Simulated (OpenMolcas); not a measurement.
**One shape, several levels: CuF (fluorocopper)**

We compute a comparison of 6 runs (TM/ANO-R3) of CuF (fluorocopper). The setting varied is the relativity. 

The results are computed with OpenMolcas 26.06.

## (1) Starting point

The species is CuF (2 atoms), meant as a singlet with charge 0. As SMILES, `[F][Cu]`. The coordinates come from a PBE0-D4/def2-TZVP relaxation.

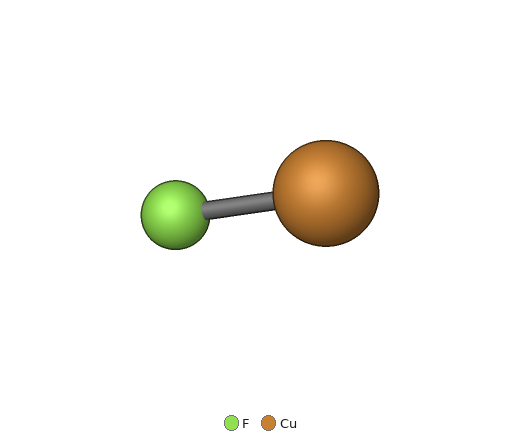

Viewed from a chosen angle; fluorine green, copper orange.

## (2) Energy and gradient at TM/ANO-R3 (DKH1) (run 1)

mol.xyz reads:

```xyz
2

F      0.751010    -0.268940     0.377080
Cu    -0.751010     0.268940    -0.377080
```

job.inp reads:

```
* CuF Kohn-Sham DFT
>>> EXPORT MOLCAS_PRINT=2

&gateway
  coord=mol.xyz
  basis=ANO-R3
  group=NoSym

&seward
  relativistic=R01O00
  expert

&scf
  ksdft=2
  1.0 MGGA_X_TM
  1.0 MGGA_C_TM
  prorbitals=1 1

&alaska
```

Run with:

```
export MOLCAS_MEM=1860
pymolcas job.inp > job.log
```

The log of the run:

```text
--- Start Module: gateway ---
[...]
--- Stop Module: gateway /rc=_RC_ALL_IS_WELL_ ---
[...]
 ###    WARNING:  EXPERT option is ON!                                       ###
 ###############################################################################
               SEWARD will generate:
[...]
      Basis functions          130
[...]
--- Start Module: scf ---
[...]
       Convergence after  15 Iterations
[...]
::    Total KS-DFT energy                           -1757.3466906067
[...]
      Total spin, S                                     0.0000000000
[...]
      Total electronic charge=   38.000000
      Total            charge=   -0.000000
[...]
      Dipole Moment (debye):
      Origin of the operator (angstrom)=   -0.4027    0.1442   -0.2022
                   X= -3.8083E+00               Y=  1.3638E+00               Z= -1.9121E+00           Total=  4.4743E+00
      Quadrupole Moment (debye*angstrom):
[...]
--- Stop Module: scf /rc=_RC_ALL_IS_WELL_ ---
[...]
--- Start Module: alaska ---
[...]
 *              Molecular gradients               *
 **************************************************
  Irreducible representation: a
 ------------------------------------------------------------------------------------------
                              X                       Y                       Z
 ------------------------------------------------------------------------------------------
  F1                1.31804070485479E-02   -4.71996201340197E-03    6.61784515495079E-03
  CU2              -1.31804070485551E-02    4.71996201339309E-03   -6.61784515497921E-03
 ------------------------------------------------------------------------------------------
--- Stop Module: alaska /rc=_RC_ALL_IS_WELL_ ---
[...]
```

Wall time 59 s (1 thread of Arm Neoverse V1, shared host); peak memory 0.92 GiB.

## (3) Energy and forces at TM/ANO-R3 (DKH2) (run 2)

mol.xyz is that of step 2.

job.inp reads:

```
>>> EXPORT MOLCAS_PRINT=2

&gateway
 coord = mol.xyz
 basis = ANO-R3
 group = NoSym

&seward
 relativistic = R02O02
 expert

&scf
 ksdft = 2
 1.0 MGGA_X_TM
 1.0 MGGA_C_TM
 prorbitals = 1 1

&alaska
```

Run with:

```
export MOLCAS_MEM=1860
pymolcas job.inp > job.log
```

The log of the run:

```text
--- Start Module: gateway ---
[...]
--- Stop Module: gateway /rc=_RC_ALL_IS_WELL_ ---
[...]
 ###    WARNING:  EXPERT option is ON!                                       ###
 ###############################################################################
               SEWARD will generate:
[...]
      Basis functions          130
[...]
--- Start Module: scf ---
[...]
       Convergence after  15 Iterations
[...]
::    Total KS-DFT energy                           -1754.2668561988
[...]
      Total spin, S                                     0.0000000000
[...]
      Total electronic charge=   38.000000
      Total            charge=   -0.000000
[...]
      Dipole Moment (debye):
      Origin of the operator (angstrom)=   -0.4027    0.1442   -0.2022
                   X= -3.8241E+00               Y=  1.3694E+00               Z= -1.9201E+00           Total=  4.4928E+00
      Quadrupole Moment (debye*angstrom):
[...]
--- Stop Module: scf /rc=_RC_ALL_IS_WELL_ ---
[...]
--- Start Module: alaska ---
[...]
 *              Molecular gradients               *
 **************************************************
  Irreducible representation: a
 ------------------------------------------------------------------------------------------
                              X                       Y                       Z
 ------------------------------------------------------------------------------------------
  F1                1.26098068522253E-02   -4.51562756139978E-03    6.33134840784422E-03
  CU2              -1.26098068522467E-02    4.51562756139623E-03   -6.33134840784422E-03
 ------------------------------------------------------------------------------------------
--- Stop Module: alaska /rc=_RC_ALL_IS_WELL_ ---
[...]
```

Run time: 61 s. Hardware: 1 thread of Arm Neoverse V1, shared host; peak memory 0.95 GiB.

Runs 3 to 5 aren't shown in full; the table further down has their settings and results.

## (4) Energy and gradient at TM/ANO-R3 (sfX2C) (run 6)

mol.xyz is that of step 3.

job.input reads:

```
&GATEWAY
 Coord
 mol.xyz
 Basis
 ANO-R3
 Group
 NoSym
 RX2C

&SEWARD
 Expert

&SCF
 KSDFT
 2
 1.0 MGGA_X_TM
 1.0 MGGA_C_TM
 PrOrbitals
 1 1

&ALASKA
```

Run with:

```
export MOLCAS_MEM=1860
pymolcas job.input > job.log
```

The log of the run:

```text
--- Start Module: gateway ---
[...]
--- Stop Module: gateway /rc=_RC_ALL_IS_WELL_ ---
[...]
 ###    WARNING:  EXPERT option is ON!                                       ###
 ###############################################################################
               SEWARD will generate:
[...]
      Basis functions          130
[...]
--- Start Module: scf ---
[...]
       Convergence after  15 Iterations
[...]
::    Total KS-DFT energy                           -1754.3816066722
[...]
      Total spin, S                                     0.0000000000
[...]
      Total electronic charge=   38.000000
      Total            charge=   -0.000000
[...]
      Dipole Moment (debye):
      Origin of the operator (angstrom)=   -0.4027    0.1442   -0.2022
                   X= -3.8233E+00               Y=  1.3692E+00               Z= -1.9197E+00           Total=  4.4919E+00
      Quadrupole Moment (debye*angstrom):
[...]
--- Stop Module: scf /rc=_RC_ALL_IS_WELL_ ---
[...]
--- Start Module: alaska ---
[...]
 *              Molecular gradients               *
 **************************************************
  Irreducible representation: a
 ------------------------------------------------------------------------------------------
                              X                       Y                       Z
 ------------------------------------------------------------------------------------------
  F1                1.26332870447499E-02   -4.52403592205286E-03    6.34313774633100E-03
  CU2              -1.26332870447570E-02    4.52403592205286E-03   -6.34313774634165E-03
 ------------------------------------------------------------------------------------------
--- Stop Module: alaska /rc=_RC_ALL_IS_WELL_ ---
[...]
```

Wall time 60 s (1 thread of Arm Neoverse V1, shared host); peak memory 0.93 GiB.

## (5) All runs side by side

```
run              level   energy (Eh)  dipole moment (D)  HOMO energy (eV)  LUMO energy (eV)  wall time
  1   TM/ANO-R3 (DKH1)  -1757.346691               4.47             -5.87             -3.95       59 s
  2   TM/ANO-R3 (DKH2)  -1754.266856               4.49             -5.87             -3.93       61 s
  3   TM/ANO-R3 (DKH3)  -1754.337580               4.49             -5.87             -3.93       62 s
  4   TM/ANO-R3 (DKH4)  -1754.333845               4.49             -5.87             -3.93       62 s
  5   TM/ANO-R3 (DKH8)  -1754.334302               4.49             -5.87             -3.93       62 s
  6  TM/ANO-R3 (sfX2C)  -1754.381607               4.49             -5.87             -3.93       60 s
```

## (6) What came out

| quantity | value |
| --- | --- |
| run 6: total energy | -1754.38161 Eh |
| run 6: dipole moment | 4.49 D |
| run 6: HOMO energy | -5.87 eV |
| run 6: LUMO energy | -3.93 eV |
| run 6: HOMO–LUMO gap | 1.93 eV |
| run 6: largest force on an atom | 0.763 eV/Å |

What this shows: Some runs of one species differ in core potentials or relativity; totals across that change don't compare. All runs together took 6.1 min, the longest 62 s.
